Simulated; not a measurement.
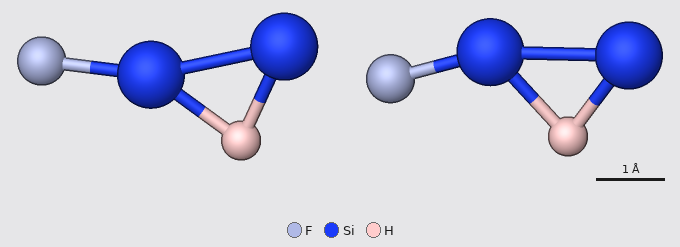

Two geometries of Si2HF, drawn at one scale. One is the start of a relaxation, the other its converged end. The picture is a ball-and-stick view, seen at a tilt.

Method: RKS PBE-D4/def2-SVP. (force threshold 0.03 eV/Å; at most 250 steps)

Which geometry has the lower energy?

Answer. The right one is the relaxed one. After 6 geometry steps the energy has fallen by 39.5 kJ/mol. The largest force component goes from 2.2 to 0.012 eV/Å. The atom that moves furthest after the best rigid fit is a Si atom (0.34 Å). By element the largest moves are Si 0.34 Å, F 0.30 Å, H 0.21 Å. Near-neighbour distances that change, for instance: F–Si 1.710 → 1.637 Å, H–Si 1.674 → 1.730 Å, Si–Si 2.103 → 2.127 Å. Among the angles between lasting bonds that change: F–Si–H 143.9° → 112.4°. Among other motions, torsion angles change about Si–Si by about 155°.

Timing: a run of the calculation behind this (4 atoms in its input) took 4.2 s of wall time on 2 threads of Intel Xeon 6975P-C. The host was shared with other jobs. The program was a development build.
